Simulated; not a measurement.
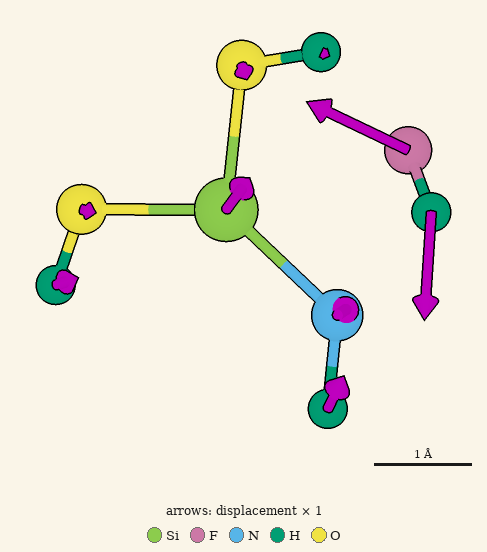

This is a relaxation of SiNH4O2F. The starting structure is drawn; purple arrows show the displacements, at their true length. The two geometries are superimposed by the best rigid fit.

A ball-and-stick model, seen at a tilt.

The run was meant to prepare an end point of a later path (reaction) calculation, from a guessed geometry; whether the relaxed structure still is that end point isn't judged here.

Method: RKS B3LYP-D4/def2-SVP.

Input file:
```yaml
crystal:
  periodic: [false, false, false]
  atoms:
    - { symbol: Si, position_ang: [-0.608715, -0.100955, -0.080084] }
    - { symbol: F, position_ang: [2.137017, 0.12955, 1.052235] }
    - { symbol: "N", position_ang: [0.308173, 0.05258, -1.381955] }
    - { symbol: H, position_ang: [2.045576, 0.081982, 0.140555] }
    - { symbol: O, position_ang: [-1.553451, 0.909468, 0.800791] }
    - { symbol: O, position_ang: [-0.832252, -1.559458, 0.61809] }
    - { symbol: H, position_ang: [0.395256, 0.918882, -1.90731] }
    - { symbol: H, position_ang: [-1.508008, 1.852224, 0.592886] }
    - { symbol: H, position_ang: [-0.383495, -2.284173, 0.164691] }
basis:
  gaussian: { orbitals: def2-SVP }
hamiltonian:
  xc: b3lyp
  dispersion: d4
relax:
  f_tol: 0.03
  max_steps: 50
output:
  orbitals: {}
```

Run as
```bash
dft run input.yaml --threads 2 --pin off --max-ram 3072MiB --backend cpu --events-out ev --progress --plain --runs-dir out
```

**What did the optimiser do to the structure, and how much energy did it gain?**

Over 17 accepted moves (18 points after the start) the energy falls by 82.2 kcal/mol. Largest force component: 1.3 eV/Å at the start, 0.019 eV/Å at the end. The line search rejected the trial step at point 14 of the run, counted from 0. H4 moves most after the best rigid fit: 1.26 Å. By element the largest moves are H 1.26 Å, F 1.24 Å, Si 0.68 Å, N 0.62 Å, O 0.22 Å. Among the contacts that change: F2–H4 0.917 → 2.713 Å, Si1–F2 2.979 → 1.625 Å, N3–H4 2.310 → 1.013 Å, Si1–N3 1.600 → 1.707 Å. New bonds form, among them: N3–H4 (2.31 → 1.01 Å), Si1–F2 (2.98 → 1.63 Å). Bonds break, among them: F2–H4 (0.92 → 2.71 Å). Among the angles between lasting bonds that change: N3–Si1–O5 135.1° → 115.2°, N3–Si1–O6 120.8° → 115.0°.

Limits of the set-up: the start holds two separate molecules, 2.3 Å apart at their closest, whose relative position is a soft coordinate.

Timing: the B3LYP-D4/def2-SVP relaxation behind this (9 atoms in its input) took 34 s of wall time on 2 threads of Arm Neoverse V2, with a peak memory of 0.19 GiB. The host was shared with other jobs. The program was a development build.
